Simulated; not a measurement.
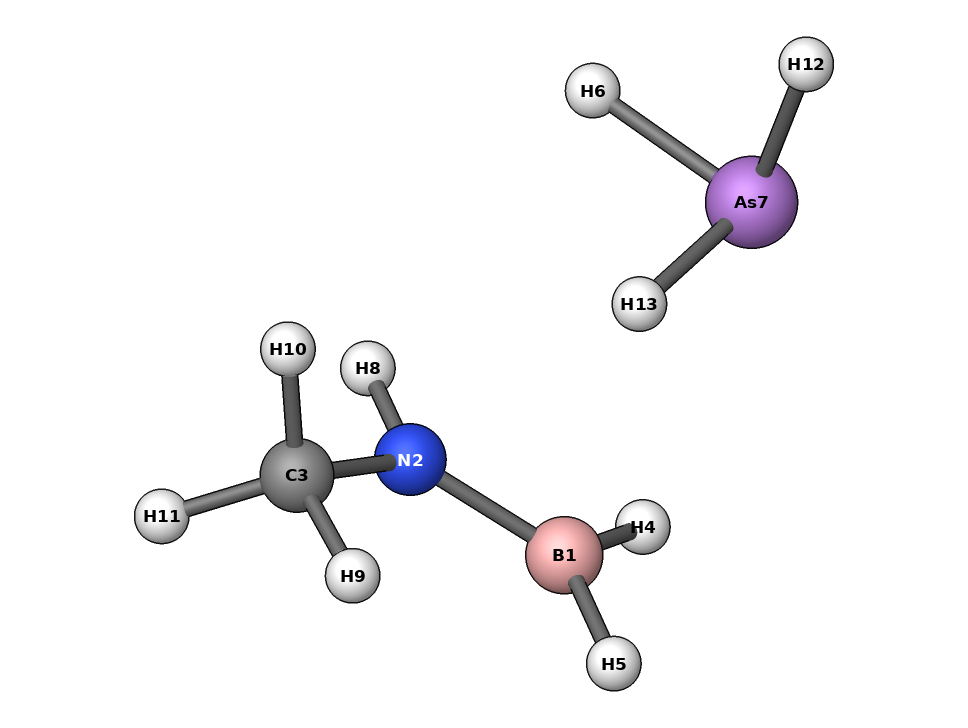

The questions are on Mulliken charges. The geometry was computed by an optimisation with PBE0-D4/def2-TZVP. Method: RKS PBE0-D4/def2-TZVP.

List the Mulliken charges.

| atom | value (e) |
| --- | --- |
| B1 | −0.10 |
| N2 | −0.25 |
| C3 | −0.27 |
| H4 | 0.00 |
| H5 | −0.01 |
| H6 | 0.06 |
| As7 | −0.19 |
| H8 | 0.22 |
| H9 | 0.14 |
| H10 | 0.13 |
| H11 | 0.13 |
| H12 | 0.06 |
| H13 | 0.07 |

Mulliken values depend strongly on the basis set and can even reverse the polarity of a bond.

Timing: the PBE0-D4/def2-TZVP run behind this (13 atoms in its input) took 69 s on 8 threads of Arm Neoverse V2. The host was shared with other jobs. The program was a development build.
